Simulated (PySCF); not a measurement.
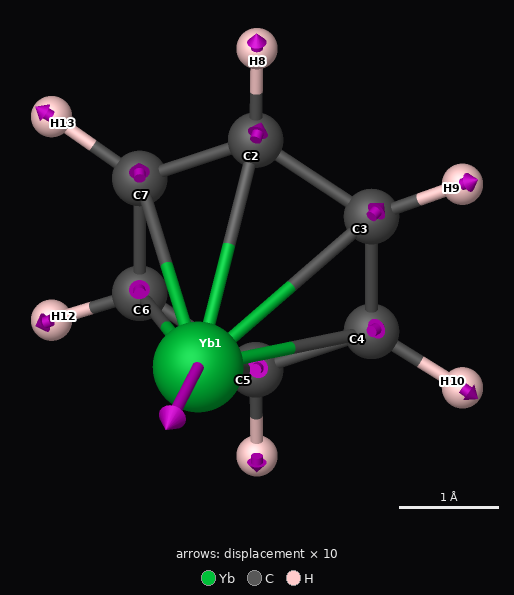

A relaxation of C6H6Yb (charge +3). The starting structure is drawn; purple arrows show the displacements, 10 times their true length. The two geometries are superimposed by the best rigid fit.

The picture is a ball-and-stick view, seen at a tilt.

These are results of PySCF 2.14.0, RKS PBE0, Yb lcecp-1-SVP with ECP59, C def2-SVP, H def2-SVP; non-relativistic Hamiltonian with scalar-relativistic core potentials; density fitting, not measurements. Settings: symmetry kept (C6v).

Q: Describe the change and its energy.

A: The Yb atom moves most after the best rigid fit: 0.12 Å. By element the largest moves are Yb 0.12 Å, C 0.02 Å, H 0.02 Å. Near-neighbour distances that change, for instance: C–Yb 2.518 → 2.638 Å, C–H 1.091 → 1.102 Å, C–C 1.410 → 1.418 Å. Bond angles that change, for instance: C–Yb–C 68.1° → 65.0°, Yb–C–H 126.7° → 124.0°, C–Yb–C 58.0° → 55.5°. Over 7 geometry steps the energy falls by 0.168 eV. The largest force component goes from 2.2 to 0.0017 eV/Å. Cost: 84 s on 4 threads of AMD EPYC 7571, on a shared host, peak memory 1.9 GiB.
